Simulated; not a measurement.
Consider AlGaP2 (zincblende [001] superlattice).

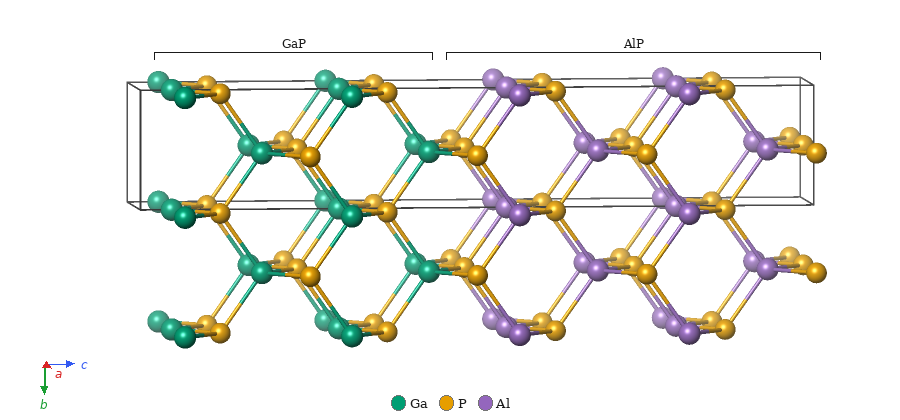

The structure (gallium teal, phosphorus orange, aluminium purple). 2×2×1 cells are drawn. Some periodic images of atoms are drawn too.

The cell holds 16 atoms: 4 Ga, 8 P and 4 Al. Cell: a = 3.830 Å, b = 3.830 Å, c = 21.626 Å, α = 90.0°, β = 90.0°, γ = 90.0°. It derives from GaP. Regions: GaP, 8 atoms (4 Ga and 4 P); AlP, 8 atoms (4 Al and 4 P). The structure's axis is c.

```xyz
16
Lattice="3.8302 0.0000 0.0000 0.0000 3.8302 0.0000 0.0000 0.0000 21.6256" Properties=species:S:1:pos:R:3 pbc="T T T"
Ga    0.0000    0.0000    0.7067
P     1.9151    0.0000    2.0485
Ga    1.9151    1.9151    3.3891
P     0.0000    1.9151    4.7302
Ga    0.0000    0.0000    6.0712
P     1.9151    0.0000    7.4118
Ga    1.9151    1.9151    8.7536
P     0.0000    1.9151   10.1002
Al    0.0000    0.0000   11.4571
P     1.9151    0.0000   12.8184
Al    1.9151    1.9151   14.1806
P     0.0000    1.9151   15.5430
Al    0.0000    0.0000   16.9053
P     1.9151    0.0000   18.2676
Al    1.9151    1.9151   19.6288
P     0.0000    1.9151   20.9857
```

The structure was relaxed with LDA. The runs that relaxed it are not among those shown. PAW set soft_2, made with PBE.

Gaps computed with an electronic-structure code without a self-energy: LDA 1.26 eV and LDA+SOC 1.23 eV.

Estimate the G0W0@LDA gap with 4×4×2 mesh, 946 empty bands, screening to 120 eV, default PAW files.

About 1.94 eV: on its mesh the run moves the gap from 1.24 eV by +0.70 eV. A band edge moves to another state on the way. Bands and cutoff are finite, so the gap is not at the basis limit. The miss can reach some tenths of an eV and take either sign; the mesh is an error of its own. The 4×4×2 mesh is coarse for this cell (its supercell is 15 Å along the shortest edge). The RPA ε∞ on it, from the LDA start, is 9.10 and 11.57; such meshes misread the long-range screening, most where the gap is narrow. The many-body steps are scalar-relativistic: spin-orbit coupling is not in them.

What the underlying runs cost (AlGaP2, 16 atoms, cutoff 420 eV), all on 1 × NVIDIA H100 80GB HBM3 (shared by up to 6 runs) with 3 threads of AMD EPYC 7R13 (Zen 3), shared host:

| run | level | k-mesh | empty bands | screening cutoff | frequencies | wall time |
| --- | --- | --- | --- | --- | --- | --- |
| SCF and bands | LDA | 6×6×2 | – | – | – | 15 s |
| G0W0 | LDA | 4×4×2 | 946 | 120 eV | contour deformation | 2.4 min |
| SCF and bands | LDA, spin-orbit | 6×6×2 | – | – | – | 14 s |

[Paths, hosts, dates, memory and timing lines, banners, echoed tables and standing remarks are left out of the program output.]

[Logs are printed without paths, hosts, clocks, repeated set-up lines and the standing remarks that a program may print on its own settings, such as how far it seeks lower states.]

[Runs of the session that timed out or met a known fault of the program may be left out.]

[Cells called generated may have been cut or substituted from an entry of the Crystallography Open Database or the Materials Project.]

[Hosts, paths, dates, database ids (printed as entryN), source tags and the programs' standing remarks are cut or masked in the printed files.]
